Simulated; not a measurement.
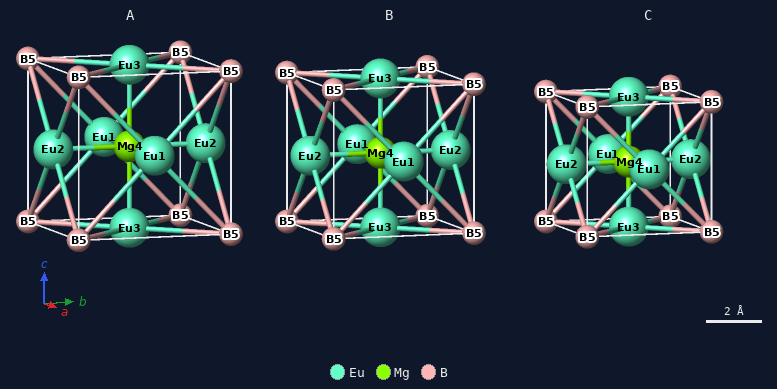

3 geometries from one relaxation of a crystal of Eu₃MgB (a generated structure, set up in Pm-3m) (coarse preliminary run), in shuffled order. Style: ball-and-stick. Shown: the cell of the calculation, slightly off an axis.

All numbers below come from an electronic-structure code, DFT PBE, scalar-relativistic, plane waves, PAW. Set-up: plane-wave cutoff 420 eV; k-point mesh 4 × 4 × 4; occupations gaussian; smearing width 0.1 eV; collinear spin; cell and atoms relaxed; force threshold 0.04 eV/Å; at most 70 steps.

Order the frames from highest to lowest energy.

C, B, A. They are steps 0, 3, 9, at +788 meV per atom, +131 meV per atom relative to the last. After 7 accepted moves (9 points after the start) the energy has fallen by 788 meV per atom. All forces vanish by symmetry, so only the cell relaxes. Pressure: 20.41 GPa at the start and 0.22 GPa at the end. At 2 points the geometry stayed and the basis and grid were re-selected for the new cell (energy shift of 47.3 meV per atom at most each time). No atom moves by more than 0.005 Å relative to the cell. Cell: a = b 4.822 → 5.914 Å (+22.7 %), c 4.822 → 6.049 Å (+25.5 %). Volume +88.7 %. Among the contacts that change: Eu1–B5 3.409 → 4.230 Å, Eu1–Eu3 3.409 → 4.230 Å, Eu1–Eu2 3.409 → 4.182 Å, Eu3–B5 3.409 → 4.182 Å. The space group (tolerance 0.01 Å) goes from Pm-3m (No. 221) to P4/mmm (No. 123). The run took 3.4 min on 1 thread of Intel(R) Xeon(R) Platinum 8488C (Sapphire Rapids) (shared host), peak memory 0.74 GiB.

Limits of the set-up: 4f states are treated without a Hubbard U.
